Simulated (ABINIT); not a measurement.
## Optical-spectrum calculation of GaO3 (part 1 of 2)

The run: optical-spectrum calculation of GaO3 (4 atoms in the cell). Method and program: Kohn-Sham DFT of a periodic cell, PW91, unnamed-code NC PBE, no spin polarisation (ABINIT 10.8.3).

The structure was built on a prototype by a generator; it need not be a known phase. Some settings of this run were made unusual or wrong on purpose.

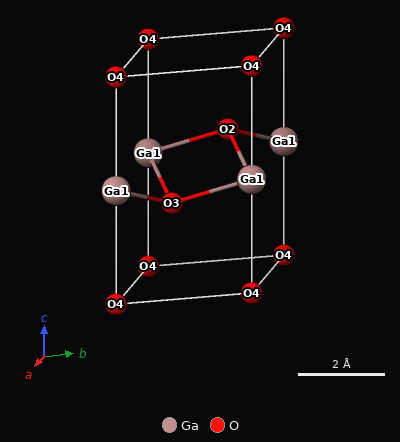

*The structure (ball-and-stick view of the cell of the calculation, seen slightly off an axis; atoms are numbered from 1 in the order of the input). An atom can appear more than once, as a periodic image.*

**Input file**
```
# Datasets
ndtset 3

# Pseudopotentials
pp_dirpath "./"
pseudos "Ga.upf, O.upf"

# Structure
structure "poscar:POSCAR"
natom 4

# Plane-wave basis
ecut 46.0

# k points
ngkpt 2 2 2
nshiftk 1
shiftk 0.0 0.0 0.0
istwfk *1

# Exchange and correlation
ixc -109134

# Bands and occupations
occopt 3
tsmear 0.05 eV

# SCF cycle
nstep 60

# Output
iomode 3
prteig 0
prtebands 0

# Dataset 1: ground state
nband1 20
tolvrs1 1.0e-12
prtden1 1
prtwf1 0
kptopt1 1

# Dataset 2: empty bands at fixed density
iscf2 -3
getden2 1
nband2 32
nbdbuf2 4
tolwfr2 1.0e-12
nstep2 120
prtden2 0
kptopt2 1

# Dataset 3: wave functions and velocity matrix elements in the full zone
optdriver3 8
wfk_task3 "wfk_optics_fullbz"
getwfk3 2
nband3 28
kptopt3 1
prtevk3 1
inclvkb3 2
```

**File POSCAR**
```
GaO3
1.0
    3.3066590700      0.0000000000      0.0000000000
   -1.6533295300      2.8636507500      0.0000000000
    0.0000000000      0.0000000000      5.5117628100
Ga O
1 3
Direct
    0.0000000000      0.0000000000      0.5000000000  Ga
    0.3333333300      0.6666666700      0.6266448500  O
    0.6666666700      0.3333333300      0.3733551500  O
    0.0000000000      0.0000000000      0.0000000000  O
```

**File optic.abi**
```
&FILES
 ddkfile_1 = 'runo_DS3_1_EVK.nc',
 ddkfile_2 = 'runo_DS3_2_EVK.nc',
 ddkfile_3 = 'runo_DS3_3_EVK.nc',
 wfkfile = 'runo_DS3_WFK.nc'
/
&PARAMETERS
 broadening = 0.001837,
 domega = 0.002,
 maxomega = 0.8,
 scissor = 0.000000,
 tolerance = 0.002
/
&COMPUTATIONS
 num_lin_comp = 2,
 lin_comp = 11,33,
 num_nonlin_comp = 0
/
```

Machine: 1 thread of Arm Neoverse V2, 24 GiB of memory available, shared host.

Launch command:
```bash
abinit run.abi > log 2>&1
optic optic.abi > optic.log 2>&1
```

**Log**
```
.Version 10.8.3 of ABINIT
 DATASET    1 : space group P-3 m 1 (#164); Bravais hP (primitive hexag.)
================================================================================
 Values of the parameters that define the memory need for DATASET  1.
     intxc =       0    ionmov =       0      iscf =       7    lmnmax =       6
     lnmax =       6     mgfft =      64  mpssoang =       3    mqgrid =    3181
     natom =       4  nloc_mem =       1    nspden =       1   nspinor =       1
    nsppol =       1      nsym =      12    n1xccc =    2501    ntypat =       2
    occopt =       3   xclevel =       2
       mpw =        5287          nfft =      102400          nkpt =           4
================================================================================
================================================================================

 DATASET    2 : space group P-3 m 1 (#164); Bravais hP (primitive hexag.)
================================================================================
 Values of the parameters that define the memory need for DATASET  2.
     intxc =       0    ionmov =       0      iscf =      -3    lmnmax =       6
     lnmax =       6     mgfft =      64  mpssoang =       3    mqgrid =    3181
     natom =       4  nloc_mem =       1    nspden =       1   nspinor =       1
    nsppol =       1      nsym =      12    n1xccc =    2501    ntypat =       2
    occopt =       3   xclevel =       2
       mpw =        5287          nfft =      102400          nkpt =           4
================================================================================
================================================================================

 DATASET    3 : space group P-3 m 1 (#164); Bravais hP (primitive hexag.)
================================================================================
 Values of the parameters that define the memory need for DATASET  3.
     intxc =       0    ionmov =       0      iscf =       7    lmnmax =       6
     lnmax =       6     mgfft =      64  mpssoang =       3    mqgrid =    3181
     natom =       4  nloc_mem =       1    nspden =       1   nspinor =       1
    nsppol =       1      nsym =      12    n1xccc =    2501    ntypat =       2
    occopt =       3   xclevel =       2
       mpw =        5287          nfft =      102400          nkpt =           4
================================================================================
================================================================================

--------------------------------------------------------------------------------
------------- Echo of variables that govern the present computation ------------
--------------------------------------------------------------------------------
 -outvars: echo values of preprocessed input variables --------
            acell      1.0000000000E+00  1.0000000000E+00  1.0000000000E+00 Bohr
              amu      6.97230000E+01  1.59994000E+01
             ecut      4.60000000E+01 Hartree
           getden1          0
           getden2          1
           getden3          0
           getwfk1          0
           getwfk2          0
           getwfk3          2
             iscf1          7
             iscf2         -3
             iscf3          7
              ixc     -109134
           jdtset        1    2    3
         kptrlatt        2    0    0      0    2    0      0    0    2
          kptrlen      1.24973600E+01
            natom           4
            nband1         20
            nband2         32
            nband3         28
           nbdbuf1          0
           nbdbuf2          4
           nbdbuf3          0
           ndtset           3
            ngfft          40      40      64
             nkpt           4
            nstep1         60
            nstep2        120
            nstep3         60
             nsym          12
           ntypat           2
           occopt           3
        optdriver1          0
        optdriver2          0
        optdriver3          8
           prtden1          1
           prtden2          0
           prtden3          1
        prtebands           0
           prteig           0
           prtevk1          0
           prtevk2          0
           prtevk3          1
            prtwf1          0
            prtwf2          1
            prtwf3          1
            rprim      6.2486800340E+00  0.0000000000E+00  0.0000000000E+00
                      -3.1243400076E+00  5.4115156378E+00  0.0000000000E+00
                       0.0000000000E+00  0.0000000000E+00  1.0415722182E+01
          spgroup         164
           tolvrs1     1.00000000E-12
           tolvrs2     0.00000000E+00
           tolvrs3     0.00000000E+00
           tolwfr1     0.00000000E+00
           tolwfr2     1.00000000E-12
           tolwfr3     0.00000000E+00
           tsmear      1.83746611E-03 Hartree
            typat      1  2  2  2
         wfk_task1          0
         wfk_task2          0
         wfk_task3          7
           xangst      0.0000000000E+00  0.0000000000E+00  2.7558814050E+00
                       3.3333334772E-09  1.9091005000E+00  3.4539177793E+00
                       1.6533295367E+00  9.5455025000E-01  2.0578450307E+00
                       0.0000000000E+00  0.0000000000E+00  0.0000000000E+00
            xcart      0.0000000000E+00  0.0000000000E+00  5.2078610909E+00
                       6.2990873582E-09  3.6076770918E+00  6.5269586643E+00
                       3.1243400202E+00  1.8038385459E+00  3.8887635176E+00
                       0.0000000000E+00  0.0000000000E+00  0.0000000000E+00
             xred      0.0000000000E+00  0.0000000000E+00  5.0000000000E-01
                       3.3333333333E-01  6.6666666667E-01  6.2664485000E-01
                       6.6666666667E-01  3.3333333333E-01  3.7335515000E-01
                       0.0000000000E+00  0.0000000000E+00  0.0000000000E+00
            znucl       31.00000    8.00000

================================================================================

 chkinp: Checking input parameters for consistency, jdtset=   1.

 chkinp: Checking input parameters for consistency, jdtset=   2.

 chkinp: Checking input parameters for consistency, jdtset=   3.

================================================================================
== DATASET  1 ==================================================================

--- !DatasetInfo
iteration_state: {dtset: 1, }
dimensions: {natom: 4, nkpt: 4, mband: 20, nsppol: 1, nspinor: 1, nspden: 1, mpw: 5287, }
cutoff_energies: {ecut:  46.0, pawecutdg:  -1.0, }
electrons: {nelect:   3.10000000E+01, charge:   0.00000000E+00, occopt:   3.00000000E+00, tsmear:   1.83746611E-03, }
meta: {optdriver: 0, ionmov: 0, optcell: 0, iscf: 7, paral_kgb: 0, }
...

 Real(R)+Recip(G) space primitive vectors, cartesian coordinates (Bohr,Bohr^-1):
 R(1)=  6.2486800  0.0000000  0.0000000  G(1)=  0.1600338  0.0923956  0.0000000
 R(2)= -3.1243400  5.4115156  0.0000000  G(2)=  0.0000000  0.1847911  0.0000000
 R(3)=  0.0000000  0.0000000 10.4157222  G(3)=  0.0000000  0.0000000  0.0960087
 Unit cell volume ucvol=  3.5220587E+02 bohr^3
 Angles (23,13,12)=  9.00000000E+01  9.00000000E+01  1.20000000E+02 degrees

 getcut: wavevector=  0.0000  0.0000  0.0000  ngfft=  40  40  64
         ecut(hartree)=     46.000   => boxcut(ratio)=   2.01255

--- Pseudopotential description ------------------------------------------------
- pspini: atom type   1  psp file is ./Ga.upf
  31.00000  13.00000  171031                  znucl, zion, pspdat
12 -101130 2 -1 1902                          pspcod,pspxc,lmax,lloc,mmax
     nproj     2     2     2

- pspini: atom type   2  psp file is ./O.upf
   8.00000   6.00000  171031                  znucl, zion, pspdat
12 -101130 2 -1 936                           pspcod,pspxc,lmax,lloc,mmax
     nproj     2     2     1

   1.12125860E+03                                ecore*ucvol(ha*bohr**3)
--------------------------------------------------------------------------------

================================================================================

--- !BeginCycle
iteration_state: {dtset: 1, }
solver: {iscf: 7, nstep: 60, nline: 4, wfoptalg: 0, }
tolerances: {tolvrs: 1.00E-12, }
...

     iter   Etot(hartree)      deltaE(h)  residm     vres2
 ETOT  1  -125.43901437493    -1.254E+02 5.347E-01 5.210E+03
 ETOT  2  -126.02348232133    -5.845E-01 3.757E-02 1.499E+04
 ETOT  3  -126.37041987127    -3.469E-01 1.409E-02 1.084E+04
 ETOT  4  -127.17024595600    -7.998E-01 2.730E-03 4.591E+03
 ETOT  5  -127.33998098054    -1.697E-01 1.942E-04 2.215E+03
 ETOT  6  -127.46346611070    -1.235E-01 1.140E-03 4.578E+02
 ETOT  7  -127.48945686149    -2.599E-02 5.509E-03 7.261E+01
 ETOT  8  -127.49434433265    -4.887E-03 1.422E-04 1.727E+00
 ETOT  9  -127.49438131348    -3.698E-05 1.484E-03 1.016E+00
 ETOT 10  -127.49444514566    -6.383E-05 2.627E-04 4.666E-02
 ETOT 11  -127.49444835261    -3.207E-06 2.450E-03 5.392E-03
 ETOT 12  -127.49444879789    -4.453E-07 2.141E-04 3.515E-05
 ETOT 13  -127.49444879836    -4.736E-10 1.489E-03 2.409E-05
 ETOT 14  -127.49444880015    -1.786E-09 1.049E-04 1.115E-07
 ETOT 15  -127.49444880016    -9.095E-12 6.064E-04 2.280E-09
 ETOT 16  -127.49444880016     3.737E-12 4.725E-05 3.227E-09
 ETOT 17  -127.49444880016    -3.268E-13 2.355E-04 2.768E-11
 ETOT 18  -127.49444880016    -1.805E-12 2.061E-05 5.233E-12
 ETOT 19  -127.49444880016    -1.464E-12 9.776E-05 1.316E-12
 ETOT 20  -127.49444880016     2.245E-12 9.164E-06 3.165E-15

 At SCF step   20       vres2   =  3.16E-15 < tolvrs=  1.00E-12 =>converged.

 Cartesian components of stress tensor (hartree/bohr^3)
  sigma(1 1)=  1.26211766E-04  sigma(3 2)=  0.00000000E+00
  sigma(2 2)=  1.26211806E-04  sigma(3 1)=  0.00000000E+00
  sigma(3 3)=  4.64730452E-04  sigma(2 1)= -1.60023910E-11
```

Time and hardware: the ABINIT run behind this (4 atoms in its input) took 37 s of wall time on one thread of Arm Neoverse V2. The machine was shared with other jobs.
